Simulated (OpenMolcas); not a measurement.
**GaCl: single-point calculation**

GaCl, computed with CCSD(T)/aug-cc-pVTZ, RHF (OpenMolcas 26.06).

The geometry comes from this level: PBE0-D4/def2-TZVP.

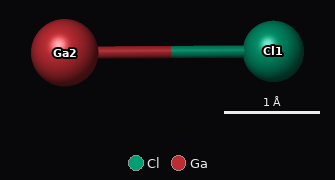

*The structure as given in the input (ball-and-stick view, seen on its broad side; atoms are numbered from 1 in the order of the input). Sticks mark near contacts.*

Bond lengths as drawn: Cl–Ga 2.22 Å.

Key numbers

```json
{"quantity": "outcome", "value": "converged"}
{"quantity": "total energy", "value": "−2383.239525 hartree"}
{"quantity": "SCF energy", "value": "−2382.880649 hartree"}
{"quantity": "MP2 energy", "value": "−2383.200544 hartree"}
{"quantity": "CCSD energy", "value": "−2383.221741 hartree"}
{"quantity": "correlation energy", "value": "−0.358876 hartree"}
{"quantity": "(T) correction", "value": "−0.017784 hartree"}
{"quantity": "basis functions", "value": "109"}
{"quantity": "HOMO of the SCF reference", "value": "−9.57 eV"}
{"quantity": "LUMO of the SCF reference", "value": "0.48 eV"}
{"quantity": "hardware", "value": "1 thread of Arm Neoverse V1, 24 GiB of memory available, shared host"}
{"quantity": "wall time", "value": "3.2 min"}
{"quantity": "peak memory", "value": "0.16 GiB"}
```

Input
```
* ClGa CCSD(T)
>>> EXPORT MOLCAS_PRINT=2

&GATEWAY
  BASLIB=$CurrDir
  COORD
  2
  bohr
  Cl     0.00000000     0.00000000    -0.04452195
  Ga     0.00000000     0.00000000     4.14258202
  BASIS=aug-cc-pVTZ
  GROUP=NoSym

&SEWARD
  HIGH

&SCF
  PRORBITALS=0

&CHCC
  FROZEN=14

&CHT3
  FROZEN=14
```

Run as:
```bash
export MOLCAS_MEM=1860
pymolcas job.input > job.log
```

Output
```
--- Start Module: gateway ---

                                              &GATEWAY

                       available to each process: 1.9 GB of memory, 1 thread

 Basis Set     1 Label: CL.AUG-CC-PVTZ
 Basis set is read from library:.
 basistype.tbl is not found

 Basis Set     2 Label: GA.AUG-CC-PVTZ
 Basis set is read from library:.
 basistype.tbl is not found

++    Symmetry information:
      ---------------------

                    Character Table for C1

                             E
                    a        1  x, y, xy, Rz, z, xz, Ry, yz, Rx, I
--

++    Basis set information:
      ----------------------

      Basis set label: CL.AUG-CC-PVTZ.........

      Electronic valence basis set:
      ------------------
      Associated Effective Charge  17.000000 au
      Associated Actual Charge     17.000000 au
      Nuclear Model: Point charge

      Shell  nPrim  nBasis  Cartesian Spherical Contaminant
         s      16       6        X
         p      10       5        X
         d       3       3                 X
         f       2       2                 X

      Basis set label: GA.AUG-CC-PVTZ.........

      Electronic valence basis set:
      ------------------
      Associated Effective Charge  31.000000 au
      Associated Actual Charge     31.000000 au
      Nuclear Model: Point charge

      Shell  nPrim  nBasis  Cartesian Spherical Contaminant
         s      21       7        X
         p      14       6        X
         d      10       4                 X
         f       2       2                 X
--

++    Molecular structure info:
      -------------------------

                    ************************************************
                    **** Cartesian Coordinates / bohr, angstrom ****
                    ************************************************

     Center  Label                x              y              z                     x              y              z
        1      CL1              0.000000       0.000000      -0.044522              0.000000       0.000000      -0.023560
        2      GA2              0.000000       0.000000       4.142582              0.000000       0.000000       2.192160
--

            Nuclear Potential Energy            125.86264964 au

--- Stop Module: gateway /rc=_RC_ALL_IS_WELL_ ---

--- Start Module: seward ---

                                              &SEWARD

                       available to each process: 1.9 GB of memory, 1 thread

               SEWARD will generate:
                  Multipole Moment integrals up to order  2
                  Kinetic Energy integrals
                  Nuclear Attraction integrals (point charge)
                  One-Electron Hamiltonian integrals
                  Velocity integrals
                  Orbital angular momentum around (  0.0000   0.0000   2.7333 )
                  Velocity quadrupole around (  0.0000   0.0000   2.7333 )
                  Cholesky decomposed two-electron repulsion integrals
                   - CD Threshold:   1.00E-08

                   Integrals are discarded if absolute value <: 1.00E-40
                   Integral cutoff threshold is set to       <: 1.00E-40

            Nuclear Potential Energy            125.86264964 au

      Basis set specifications :
      Symmetry species         a
      Basis functions          109

--- Stop Module: seward /rc=_RC_ALL_IS_WELL_ ---
--- Module seward spent 6 seconds ---

--- Start Module: scf ---

                                                &SCF

                       available to each process: 1.9 GB of memory, 1 thread

++    Input section:
      --------------

      Header of the integral files:

      Cartesian coordinates in angstrom:
      -----------------------------------------------------
      No.  Label        X            Y            Z
      -----------------------------------------------------
       1   CL1        0.00000000   0.00000000  -0.02356000
       2   GA2        0.00000000   0.00000000   2.19216000
      -----------------------------------------------------
      Nuclear repulsion energy =  125.86264964
--

++    Orbital specifications:
      -----------------------

      Symmetry species               1
                                     a
      Frozen orbitals                0
      Occupied orbitals             24
      Secondary orbitals            85
      Deleted orbitals               0
      Total number of orbitals     109
      Number of basis functions    109
--

      Molecular charge                           0.000

++    Optimization specifications:
      ----------------------------

      SCF Algorithm: LK-Cholesky
      LK screening threshold:                     4.50E-02
      Local-Exchange (LK) algorithm.
       - the density matrix is decomposed
      The actual AO density is used
      Number of density matrices in core                 5
      Maximum number of NDDO SCF iterations            400
      Maximum number of HF SCF iterations              400
      Threshold for SCF energy change             1.00E-09
      Threshold for density matrix                1.00E-04
      Threshold for Fock matrix                   1.50E-04
      Threshold for linear dependence             1.00E-09
      Threshold at which DIIS is turned on        1.50E-01
      Maximum depth in the DIIS procedure                5
      Maximum depth in the BFGS Hessian update          30
      Threshold at which QNR/C2DIIS is turned on  7.50E-02
      Threshold for Norm(delta) (QNR/C2DIIS)      1.00E-03
      All orbitals punched on: SCFORB
--

      Input vectors read from INPORB
      Orbital file label: *Guess orbitals

++ Convergence information
                                   SCF        iterations: Energy and convergence statistics

Iter     Tot. SCF        One-elec.       Two-elec.     Energy      Max Dij or  Max Fij      DNorm      TNorm      AccCon     Time
         Energy          Energy          Energy        Change      Delta Norm                                                in Sec.

 The total and one-electron energies are shifted by a value of      2000. a.u.

   1  -382.816591715 -1572.391722180  1063.712480821   0.00E+00    9.50E-02*   1.58E-01*    1.05E+01   3.07E+02   None         0.
   2  -382.874521645 -1572.158333554  1063.421162264  -5.79E-02*   4.63E-02*   1.43E-02*    1.01E+01   3.07E+02   EDIIS        0.
   3  -382.879671516 -1572.003346349  1063.261025189  -5.15E-03*   1.25E-02*   5.40E-03*    1.01E+01   3.07E+02   c2DIIS       0.
   4  -382.880505849 -1572.058229771  1063.315074278  -8.34E-04*   8.42E-03*   1.55E-03*    1.01E+01   3.07E+02   QNRc2DIIS    0.
   5  -382.880617612 -1571.995183728  1063.251916472  -1.12E-04*   6.91E-03*   9.01E-04*    1.01E+01   3.07E+02   QNRc2DIIS    0.
   6  -382.880647514 -1572.012177097  1063.268879939  -2.99E-05*   6.77E-04    2.31E-04*    1.01E+01   3.07E+02   QNRc2DIIS    0.
   7  -382.880648730 -1571.998150206  1063.254851831  -1.22E-06*   3.40E-04    5.90E-05     1.01E+01   3.07E+02   QNRc2DIIS    0.
   8  -382.880648853 -1572.003669233  1063.260370736  -1.23E-07*   5.26E-05    1.84E-05     1.01E+01   3.07E+02   QNRc2DIIS    0.
   9  -382.880648859 -1572.001995920  1063.258697417  -5.83E-09*   8.92E-06    1.90E-06     1.01E+01   3.07E+02   QNRc2DIIS    0.
  10  -382.880648859 -1572.002184538  1063.258886035  -1.32E-10    3.57E-06    4.19E-07     1.01E+01   3.07E+02   QNRc2DIIS    0.

       Convergence after  10 Iterations
--

 *****************************************************************************************************************************
 *                                             SCF/KS-DFT Program, Final results                                             *
 *                                                       Final Results                                                       *
 *****************************************************************************************************************************

::    Total SCF energy                              -2382.8806488588
      One-electron energy                           -3572.0021845377
      Two-electron energy                            1063.2588860346
      Nuclear repulsion energy                        125.8626496442
      Kinetic energy (interpolated)                  2382.9251343684
      Virial theorem                                    0.9999813316
      Total spin, S(S+1)                                0.0000000000
      Total spin, S                                     0.0000000000
      Max non-diagonal density matrix element           0.0000032604
      Max non-diagonal Fock matrix element              0.0000001928

      No orbitals printed

++    Molecular charges:
      ------------------

      Mulliken charges per centre
      ---------------------------

                CL1     GA2
      Total   17.4277 30.5723

      N-E     -0.4277  0.4277

      Total electronic charge=   48.000000

      Total            charge=   -0.000000
--

++    Molecular properties:
      ---------------------

      Charge (e):
                      =   -0.0000
      Dipole Moment (debye):
      Origin of the operator (angstrom)=    0.0000    0.0000    1.4464
                   X= -2.3913E-13               Y=  2.1977E-14               Z=  2.4318E+00           Total=  2.4318E+00
      Quadrupole Moment (debye*angstrom):
      Origin of the operator (angstrom)=    0.0000    0.0000    1.4464
                  XX= -2.7774E+01              XY=  9.7784E-15              XZ=  1.0950E-12              YY= -2.7774E+01
                  YZ=  8.8659E-15              ZZ= -3.4274E+01
      In traceless form (debye*angstrom)
                  XX=  3.2501E+00              XY=  1.4668E-14              XZ=  1.6425E-12              YY=  3.2501E+00
                  YZ=  1.3299E-14              ZZ= -6.5001E+00
--

--- Stop Module: scf /rc=_RC_ALL_IS_WELL_ ---
--- Module scf spent 3 seconds ---

--- Start Module: chcc ---

                                               &CHCC

                       available to each process: 1.9 GB of memory, 1 thread

  Serial run
 Number of Cholesky vectors      1019 on node (host)
 Max Size              :     232497285 in r*8 Words,   1773.8 Mb,  1.7 Gb

 None of OnTheFly/PreCalculate
 algorithm was selected. Using
 default: PreCalculate (1)

     Cholesky Based Closed-Shell CCSD code

 ---------------------------------------------------
 Frozen Orbitals                   :        14
 Occupied Orbitals                 :        10
 Virtual Orbitals                  :        85
 Total number of Cholesky Vectors  :      1019
 ---------------------------------------------------
 Large Virtual Segmentation        :  auto
 Small Vectors Segmentation        :  auto
 Cholesky Vectors Segmentation     :       200
 ---------------------------------------------------
 Generate Scratch Files?                :  Yes
 Precalculate (1) / On-the-Fly (0) Alg. :    1
 3 and 4-ext. MO integrals distribute?  :    1
 Parallel Join of varios MO integrals   :    2
 ---------------------------------------------------
 Convergence Threshold             :  1.00E-06
 Maximum number of Iterations      :        40
 ---------------------------------------------------
 Lun Number for Aux. Matrixes      :        13
 BLAS/FTN Matrix Handling          :         1
 Start from RstFil ?               :        No
 Print level                       :         1
 ---------------------------------------------------

 ===============================
 Autogenerating segmentation
 Nprocs:        1

 Final segmentation (Large/Small/Cholesky):    2   1     200
 ===============================

 Real Allocated Memory :      15323075 in r*8 Words,    116.9 Mb,116.9 Gb

 E2 MP2    : -0.319895318008
 E2 ss     : -0.084587029575
 E2 os     : -0.235308288433

  V4 ints compressing factor:    5.6953428473514736
  Generation of integrals (Reord_chcc) done

 ------------------------
 Starting CCSD iterations
 ------------------------

                   CCSD Energy      Difference

 Iteration :   1 -0.328816631894
 Iteration :   2 -0.339206122631  0.010389490737
 Iteration :   3 -0.339623590655  0.000417468024
 Iteration :   4 -0.340719282022  0.001095691367
 Iteration :   5 -0.340834541204  0.000115259182
 Iteration :   6 -0.341003257913  0.000168716709
 Iteration :   7 -0.341038259016  0.000035001102
 Iteration :   8 -0.341070377571  0.000032118555
 Iteration :   9 -0.341080193871  0.000009816300
 Iteration :  10 -0.341087233275  0.000007039404
 Iteration :  11 -0.341089923334  0.000002690058
 Iteration :  12 -0.341091626583  0.000001703249
 Iteration :  13 -0.341092370922  0.000000744339

  Final CCSD energy decomposition
 E1 CCSD energy :  0.000000000000
 E2 CCSD energy : -0.341092370922
 E2 CCSD ss     : -0.079855885211
 E2 CCSD os     : -0.261236485711

--- Stop Module: chcc /rc=_RC_ALL_IS_WELL_ ---
--- Module chcc spent 2 minutes 49 seconds ---

--- Start Module: cht3 ---

                                               &CHT3

                       available to each process: 1.9 GB of memory, 1 thread

     Cholesky Based Closed-Shell (T) code

 --------------------------------------------------
 Frozen Orbitals                   :        14
 Occupied Orbitals                 :        10
 Virtual Orbitals                  :        85
 Total number of Cholesky Vectors  :      1019
 --------------------------------------------------
 Large Virtual Segmentation        :         2
 --------------------------------------------------
 Generate Triples Scratch Files?        :   Yes
 Stop after Scratch Files generation?   :   No
 --------------------------------------------------
 Calculating full loop A
 Calculating full loop B
 --------------------------------------------------
 Lun Number for Aux. Matrixes      :        13
 Print level                       :         1
 --------------------------------------------------

 Memory available for (T) calc =     232496720 in r*8 Words   1773.8 Mb  1.7 Gb
 Serial run

  Starting triply with blocked virtuals algorithm

  Virtual orbitals will be treated in blocks of:   85

Number of steps in loopa :      1
Number of steps in loopb :      1

 Creating KMAT, LMAT Scratch Integral Files-----------------------------

 FN,LU=KMATBA                   98
 Create of Integrals done-------------------------------------------------

 # of tasks to be parallelized in t3loop a =                     1
Tsk, nga, ngb, ngc, inc =     1   1   1   1 -.0013458789923388181 0.0001174442795528040      1.0 CPU [s]      1.1 Wall [s]
 t3loopa finished

 Spin case AAA done:  1.0500E+00 CPU [s]  1.0700E+00 Wall [s]

 # of tasks to be parallelized in t3loopb =                     1
Tsk, nga, ngb, ngc, inc =     1   1   1   1 -.0174497746189060006 0.0010118837393149813     10.0 CPU [s]     10.0 Wall [s]
 t3loopb finished

 Spin case AAB done:  9.9800E+00 CPU [s]  1.0040E+01 Wall [s]

 T2-W-T3 contribution from current amplitudes  -1.8795653611E-02

 5th order noniterative E[5] ST correction   1.0118837393E-03

 *************************************************

 Final Results :

   (T)     corr. = -0.017783769872
   CCSD(T) corr. = -0.358876140794

 *************************************************

 sorting cpu & wall        0.049        0.053 (min);   cpu/wall= 0.930
 aaa     cpu & wall        0.017        0.018 (min);   cpu/wall= 0.981
 aab     cpu & wall        0.166        0.167 (min);   cpu/wall= 0.994
 total   cpu & wall        0.233        0.238 (min);   cpu/wall= 0.979
--- Stop Module: cht3 /rc=_RC_ALL_IS_WELL_ ---
--- Module cht3 spent 14 seconds ---

.##################.
.# Happy landing! #.
.##################.

    Timing: Wall=194.25 User=191.37 System=2.84
```

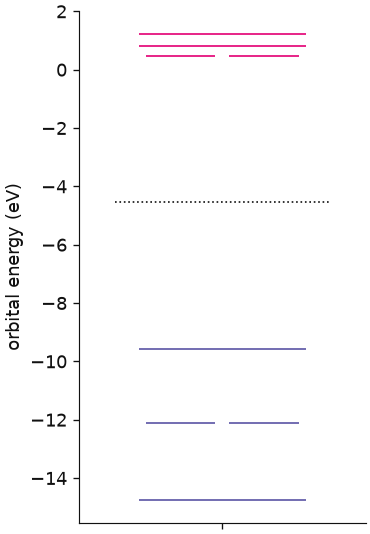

*Orbital energies near the frontier (SCF reference); the dotted line parts filled from empty levels, and levels within 0.02 eV of each other stand side by side.*

Highest filled −9.57 eV, lowest empty 0.48 eV, 10.05 eV apart.
